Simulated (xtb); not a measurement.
# C₂H₄AlCl: frequency calculation

System: C₂H₄AlCl.
Method: GFN2-xTB (xtb 6.7.1).

The geometry was optimised with GFN2-xTB.

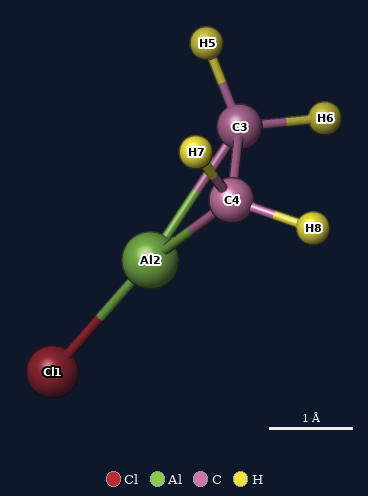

The structure as given in the input (ball-and-stick view, seen at a tilt; atoms are numbered from 1 in the order of the input). Sticks mark near contacts. Bond lengths as drawn: Al–C 1.94 Å, Al–Cl 2.02 Å, C–C 1.66 Å and C–H 1.09 Å.

The input (struc.xyz)
```
8

Cl     0.05541500    -1.07739200     3.15580200
Al     0.02194100    -0.42540100     1.24587700
C      0.24110000     0.89058200    -0.16343100
C     -0.25572100    -0.60742200    -0.66611100
H      1.19265100     1.16802100    -0.61414900
H     -0.47996100     1.66261500    -0.42674600
H      0.44843900    -1.04953400    -1.36895900
H     -1.22386300    -0.56146900    -1.16228500
```

File .CHRG
```
0
```

File .UHF
```
0
```

File detailed.inp
```
$symmetry
   desy=0.3
$end
```

Hardware: 1 thread of Intel Xeon @ 2.70GHz, 189 GiB of memory available, shared host.

Launch command:
```bash
xtb struc.xyz --hess -I detailed.inp --gfn 2 | tee out.txt
```

The program's output
```
* xtb version 6.7.1
   ID    Z sym.   atoms
    1   17 Cl     1
    2   13 Al     2
    3    6 C      3, 4
    4    1 H      5-8

           -------------------------------------------------
          |                Calculation Setup                |
           -------------------------------------------------

          program call               : xtb struc.xyz --hess -I detailed.inp --gfn 2
          coordinate file            : struc.xyz
          omp threads                :                     1

           -------------------------------------------------
          |                 G F N 2 - x T B                 |
           -------------------------------------------------

      * Hamiltonian:
        H0-scaling (s, p, d)           1.850000    2.230000    2.230000
        zeta-weighting                 0.500000
      * Dispersion:
        s8                             2.700000
        a1                             0.520000
        a2                             5.000000
        s9                             5.000000
      * Repulsion:
        kExp                           1.500000    1.000000
        rExp                           1.000000
      * Coulomb:
        alpha                          2.000000
        third order                    shell-resolved
        anisotropic                    true
        a3                             3.000000
        a5                             4.000000
        cn-shift                       1.200000
        cn-exp                         4.000000
        max-rad                        5.000000

          ...................................................
          :                      SETUP                      :
          :.................................................:
          :  # basis functions                  32          :
          :  # atomic orbitals                  30          :
          :  # shells                           14          :
          :  # electrons                        22          :
          :  max. iterations                   250          :
          :  Hamiltonian                  GFN2-xTB          :
          :  restarted?                      false          :
          :  GBSA solvation                  false          :
          :  PC potential                    false          :
          :  electronic temp.          300.0000000     K    :
          :  accuracy                    1.0000000          :
          :  -> integral cutoff          0.2500000E+02      :
          :  -> integral neglect         0.1000000E-07      :
          :  -> SCF convergence          0.1000000E-05 Eh   :
          :  -> wf. convergence          0.1000000E-03 e    :
          :  Broyden damping             0.4000000          :
          :  net charge                          0          :
          :  unpaired electrons                  0          :
          ...................................................

 iter      E             dE          RMSdq      gap      omega  full diag
   1    -11.9690675 -0.119691E+02  0.201E+01    3.00       0.0  T
   2    -12.0152347 -0.461672E-01  0.125E+01    2.21       1.0  T
   3    -12.0042002  0.110345E-01  0.329E+00    1.82       1.0  T
   4    -12.0204301 -0.162299E-01  0.128E+00    2.01       1.0  T
   5    -12.0233160 -0.288591E-02  0.109E+00    1.90       1.0  T
   6    -12.0243316 -0.101558E-02  0.283E-01    2.00       1.0  T
   7    -12.0242750  0.566001E-04  0.232E-01    1.95       1.0  T
   8    -12.0243922 -0.117206E-03  0.533E-02    2.00       1.0  T
   9    -12.0244051 -0.128610E-04  0.231E-02    1.98       1.5  T
  10    -12.0244043  0.778845E-06  0.168E-02    1.99       2.1  T
  11    -12.0244053 -0.949748E-06  0.108E-02    1.99       3.3  T
  12    -12.0244060 -0.721550E-06  0.295E-03    1.99      12.0  T
  13    -12.0244059  0.995891E-07  0.423E-03    1.99       8.4  T
  14    -12.0244060 -0.102517E-06  0.884E-04    1.99      40.0  T
  15    -12.0244060 -0.460859E-08  0.149E-04    1.99     237.2  T

   *** convergence criteria satisfied after 15 iterations ***

         #    Occupation            Energy/Eh            Energy/eV
      -------------------------------------------------------------
         1        2.0000           -1.0602802             -28.8517
       ...           ...                  ...                  ...
         5        2.0000           -0.4694961             -12.7756
         6        2.0000           -0.4610308             -12.5453
         7        2.0000           -0.4584171             -12.4742
         8        2.0000           -0.4479920             -12.1905
         9        2.0000           -0.4202057             -11.4344
        10        2.0000           -0.3932991             -10.7022
        11        2.0000           -0.3280052              -8.9255 (HOMO)
        12                         -0.2550144              -6.9393 (LUMO)
        13                         -0.1690101              -4.5990
        14                         -0.1288388              -3.5059
        15                         -0.1148224              -3.1245
        16                         -0.1052055              -2.8628
       ...                                ...                  ...
        30                          1.5555419              42.3284
      -------------------------------------------------------------
                  HL-Gap            0.0729908 Eh            1.9862 eV
             Fermi-level           -0.2915098 Eh           -7.9324 eV

 SCC (total)                   0 d,  0 h,  0 min,  0.011 sec
 SCC setup                      ...        0 min,  0.000 sec (  1.157%)
 Dispersion                     ...        0 min,  0.000 sec (  0.504%)
 classical contributions        ...        0 min,  0.000 sec (  0.183%)
 integral evaluation            ...        0 min,  0.002 sec ( 14.243%)
 iterations                     ...        0 min,  0.006 sec ( 55.203%)
 molecular gradient             ...        0 min,  0.003 sec ( 27.201%)
 printout                       ...        0 min,  0.000 sec (  1.371%)

         :::::::::::::::::::::::::::::::::::::::::::::::::::::
         ::                     SUMMARY                     ::
         :::::::::::::::::::::::::::::::::::::::::::::::::::::
         :: total energy             -11.911396381551 Eh    ::
         :: gradient norm              0.000071267355 Eh/a0 ::
         :: HOMO-LUMO gap              1.986180056936 eV    ::
         ::.................................................::
         :: SCC energy               -12.024402726350 Eh    ::
         :: -> isotropic ES            0.030294582939 Eh    ::
         :: -> anisotropic ES          0.003549141686 Eh    ::
         :: -> anisotropic XC         -0.001658948666 Eh    ::
         :: -> dispersion             -0.003717293815 Eh    ::
         :: repulsion energy           0.113006344799 Eh    ::
         :: add. restraining           0.000000000000 Eh    ::
         :: total charge              -0.000000000000 e     ::
         :::::::::::::::::::::::::::::::::::::::::::::::::::::

           -------------------------------------------------
          |                Numerical Hessian                |
           -------------------------------------------------
step length          :   0.00500
SCC accuracy         :   0.30000
Hessian scale factor :   1.00000
frozen atoms in %    :   0.00000    0
RMS gradient         :   0.00007
estimated CPU  time      0.01 min

writing file <hessian>.

 projected vibrational frequencies (cm⁻¹)
eigval :       -0.00    -0.00     0.00     0.00     0.00     0.00
eigval :      155.49   157.12   163.95   420.68   554.96   633.78
eigval :      712.96   864.93   918.61  1037.95  1050.90  1096.95
eigval :     1422.37  1434.76  2953.58  2962.81  2973.86  2975.79
           -------------------------------------------------
          |                Property Printout                |
           -------------------------------------------------

    * Orbital Energies and Occupations

         #    Occupation            Energy/Eh            Energy/eV
      -------------------------------------------------------------
         1        2.0000           -1.0602803             -28.8517
         2        2.0000           -0.5686822             -15.4746
         3        2.0000           -0.5305680             -14.4375
         4        2.0000           -0.5005598             -13.6209
         5        2.0000           -0.4694959             -12.7756
         6        2.0000           -0.4610309             -12.5453
         7        2.0000           -0.4584171             -12.4742
         8        2.0000           -0.4479918             -12.1905
         9        2.0000           -0.4202053             -11.4344
        10        2.0000           -0.3932990             -10.7022
        11        2.0000           -0.3280049              -8.9255 (HOMO)
        12                         -0.2550151              -6.9393 (LUMO)
        13                         -0.1690106              -4.5990
        14                         -0.1288393              -3.5059
        15                         -0.1148232              -3.1245
        16                         -0.1052063              -2.8628
        17                         -0.0041752              -0.1136
        18                          0.0070186               0.1910
        19                          0.0073733               0.2006
        20                          0.0115579               0.3145
        21                          0.0118853               0.3234
        22                          0.0211654               0.5759
       ...                                ...                  ...
        30                          1.5555409              42.3284
      -------------------------------------------------------------
                  HL-Gap            0.0729898 Eh            1.9862 eV
             Fermi-level           -0.2915100 Eh           -7.9324 eV

     #   Z          covCN         q      C6AA      α(0)
     1  17 Cl       0.769    -0.072   101.240    15.391
     2  13 Al       2.453     0.291    98.924    20.557
     3   6 C        3.639    -0.167    24.173     7.072
     4   6 C        3.639    -0.167    24.173     7.072
     5   1 H        0.925     0.029     2.604     2.523
     6   1 H        0.925     0.029     2.604     2.523
     7   1 H        0.925     0.029     2.603     2.523
     8   1 H        0.925     0.029     2.604     2.523

 Mol. C6AA /au·bohr⁶  :       1286.290842
 Mol. C8AA /au·bohr⁸  :      54888.077671
 Mol. α(0) /au        :         60.185323

Wiberg/Mayer (AO) data.
largest (>0.10) Wiberg bond orders for each atom

 ---------------------------------------------------------------------------
     #   Z sym  total        # sym  WBO       # sym  WBO       # sym  WBO
 ---------------------------------------------------------------------------
     1  17 Cl   1.589 --     2 Al   1.437
     2  13 Al   3.622 --     1 Cl   1.437     3 C    1.009     4 C    1.009
     3   6 C    3.934 --     2 Al   1.009     4 C    0.950     6 H    0.949
                             5 H    0.949
     4   6 C    3.934 --     2 Al   1.009     3 C    0.950     7 H    0.949
                             8 H    0.949
     5   1 H    0.999 --     3 C    0.949
     6   1 H    0.999 --     3 C    0.949
     7   1 H    0.999 --     4 C    0.949
     8   1 H    0.999 --     4 C    0.949
 ---------------------------------------------------------------------------

Topologies differ in total number of bonds
Writing topology from bond orders to xtbtopo.mol

molecular dipole:
                 x           y           z       tot (Debye)
 q only:        0.006      -0.110       0.322
   full:        0.004      -0.067       0.197       0.529
molecular quadrupole (traceless):
                xx          xy          yy          xz          yz          zz
 q only:        0.814      -0.198       0.056      -0.099       0.362      -0.870
  q+dip:       -0.734      -0.639      -2.010      -0.146      -1.824       2.744
   full:        3.064      -1.693      -2.090      -0.647      -0.394      -0.973
Molecule has the following symmetry elements: (C2) 2*(sigma)
It seems to be the C2v point group

           -------------------------------------------------
          |               Frequency Printout                |
           -------------------------------------------------
 projected vibrational frequencies (cm⁻¹)
eigval :       -0.00    -0.00     0.00     0.00     0.00     0.00
eigval :      155.49   157.12   163.95   420.68   554.96   633.78
eigval :      712.96   864.93   918.61  1037.95  1050.90  1096.95
eigval :     1422.37  1434.76  2953.58  2962.81  2973.86  2975.79
 reduced masses (amu)
   1: 15.89   2: 30.92   3: 31.26   4: 23.13   5: 10.22   6: 15.40   7: 22.68   8: 21.99
   9:  1.93  10: 23.45  11:  4.97  12: 11.85  13: 19.19  14:  1.27  15: 15.23  16:  5.14
  17:  2.81  18:  2.98  19:  1.93  20:  2.11  21:  2.06  22:  1.52  23:  1.52  24:  2.03
 IR intensities (km·mol⁻¹)
   1:  0.03   2:  0.01   3:  0.02   4:  0.00   5:  0.01   6:  0.02   7:  8.18   8:  1.69
   9:  0.00  10:  0.31  11: 47.91  12: 58.62  13:130.73  14:  6.23  15: 54.25  16: 19.42
  17:  5.05  18:  0.01  19:  0.44  20:  0.69  21:  0.01  22: 54.40  23: 53.18  24: 66.56
 Raman intensities (Ä⁴*amu⁻¹)
   1:  0.00   2:  0.00   3:  0.00   4:  0.00   5:  0.00   6:  0.00   7:  0.00   8:  0.00
   9:  0.00  10:  0.00  11:  0.00  12:  0.00  13:  0.00  14:  0.00  15:  0.00  16:  0.00
  17:  0.00  18:  0.00  19:  0.00  20:  0.00  21:  0.00  22:  0.00  23:  0.00  24:  0.00
 output can be read by thermo (or use thermo option).
 writing <g98.out> molden fake output.
 recommended (thermochemical) frequency scaling factor: 1.0
           -------------------------------------------------
          |             Thermodynamic Functions             |
           -------------------------------------------------

c2v symmetry found (for desy threshold:  0.30E+00) used in thermo

          ...................................................
          :                      SETUP                      :
          :.................................................:
          :  # frequencies                          18      :
          :  # imaginary freq.                       0      :
          :  linear?                             false      :
          :  only rotor calc.                    false      :
          :  symmetry                              c2v      :
          :  rotational number                       2      :
          :  scaling factor                  1.0000000      :
          :  rotor cutoff                   50.0000000 cm⁻¹ :
          :  imag. cutoff                  -20.0000000 cm⁻¹ :
          :.................................................:

    mode    ω/cm⁻¹     T·S(HO)/kcal·mol⁻¹    T·S(FR)/kcal·mol⁻¹   T·S(vib)
   ------------------------------------------------------------------------
       1    155.49    -0.77637 ( 98.94%)    -0.72026 (  1.06%)    -0.77577
       2    157.12    -0.77047 ( 98.98%)    -0.71717 (  1.02%)    -0.76993
       3    163.95    -0.74649 ( 99.14%)    -0.70458 (  0.86%)    -0.74613
   ------------------------------------------------------------------------

   temp. (K)  partition function   enthalpy   heat capacity  entropy
                                   cal/mol     cal/K/mol   cal/K/mol   J/K/mol
 298.15  VIB   9.16                 1771.450     12.134     10.339
         ROT  0.478E+05              888.752      2.981     24.394
         INT  0.438E+06             2660.202     15.115     34.733
         TR   0.833E+27             1481.254      4.968     39.402
         TOT                        4141.4564    20.0832    74.1349   310.1804

       T/K    H(0)-H(T)+PV         H(T)/Eh          T*S/Eh         G(T)/Eh
   ------------------------------------------------------------------------
    298.15    0.659983E-02    0.578391E-01    0.352239E-01    0.226152E-01
   ------------------------------------------------------------------------

         :::::::::::::::::::::::::::::::::::::::::::::::::::::
         ::                  THERMODYNAMIC                  ::
         :::::::::::::::::::::::::::::::::::::::::::::::::::::
         :: total free energy         -11.888781162745 Eh   ::
         ::.................................................::
         :: total energy              -11.911396381685 Eh   ::
         :: zero point energy           0.051239271942 Eh   ::
         :: G(RRHO) w/o ZPVE           -0.028624053001 Eh   ::
         :: G(RRHO) contrib.            0.022615218941 Eh   ::
         :::::::::::::::::::::::::::::::::::::::::::::::::::::

           -------------------------------------------------
          | TOTAL ENERGY              -11.911396381685 Eh   |
          | TOTAL ENTHALPY            -11.853557278863 Eh   |
          | TOTAL FREE ENERGY         -11.888781162745 Eh   |
          | GRADIENT NORM               0.000071454634 Eh/α |
          | HOMO-LUMO GAP               1.986152469139 eV   |
           -------------------------------------------------

------------------------------------------------------------------------
------------------------------------------------------------------------
 total:
 *  cpu-time:     0 d,  0 h,  0 min,  0.384 sec
 * ratio c/w:     1.000 speedup
 SCF:
 *  cpu-time:     0 d,  0 h,  0 min,  0.011 sec
 * ratio c/w:     1.000 speedup
 analytical hessian:
 *  cpu-time:     0 d,  0 h,  0 min,  0.355 sec
 * ratio c/w:     1.000 speedup
```

File vibspectrum
```
$vibrational spectrum
#  mode     symmetry     wave number   IR intensity    selection rules
#                         cm**(-1)      (km*mol⁻¹)        IR
     1                      -0.00         0.00000          -
     2                      -0.00         0.00000          -
     3                       0.00         0.00000          -
     4                       0.00         0.00000          -
     5                       0.00         0.00000          -
     6                       0.00         0.00000          -
     7        a            155.49         8.17945         YES
     8        a            157.12         1.69108         YES
     9        a            163.95         0.00371         NO
    10        a            420.68         0.31013         YES
    11        a            554.96        47.91377         YES
    12        a            633.78        58.61841         YES
    13        a            712.96       130.72528         YES
    14        a            864.93         6.22537         YES
    15        a            918.61        54.24941         YES
    16        a           1037.95        19.42023         YES
    17        a           1050.90         5.05060         YES
    18        a           1096.95         0.01455         YES
    19        a           1422.37         0.43915         YES
    20        a           1434.76         0.69478         YES
    21        a           2953.58         0.00625         NO
    22        a           2962.81        54.40217         YES
    23        a           2973.86        53.17926         YES
    24        a           2975.79        66.55861         YES
$end
```

Standard error
```
normal termination of xtb
```

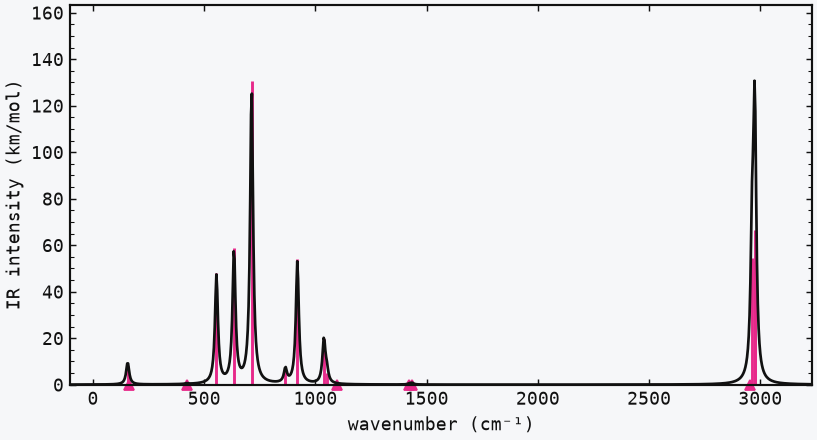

Harmonic infrared spectrum, unscaled: sticks (degenerate modes added up, dark ones marked on the axis) with a Lorentzian envelope of 16 cm⁻¹ full width, scaled to the tallest stick. 18 modes from 155 to 2976 cm⁻¹, none imaginary. The strongest line is at 713 cm⁻¹ (131 km/mol).

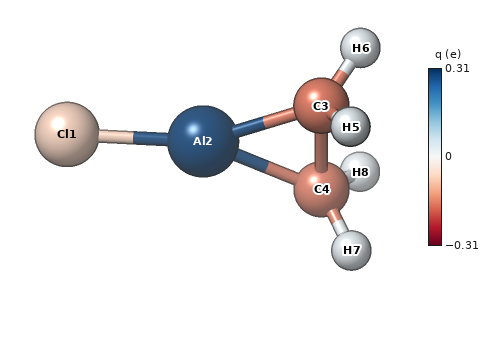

Mulliken charges, as the colour of each atom (ball-and-stick view, seen at a tilt; atoms are numbered from 1 in the order of the input). By element: Cl −0.07, Al +0.29, C −0.17 and H +0.03 e.

Key numbers

| quantity | value |
| --- | --- |
| outcome | converged |
| electrons treated | 22 |
| total energy | −11.911396 hartree |
| dispersion energy | −0.003717 hartree |
| basis functions | 32 |
| HOMO | −8.93 eV |
| LUMO | −6.94 eV |
| zero-point energy | 0.051239 hartree |
| dipole moment | 0.53 D |
| wavenumbers, lowest and highest | 155 and 2976 cm⁻¹ |
| peak memory | 0.072 GiB |
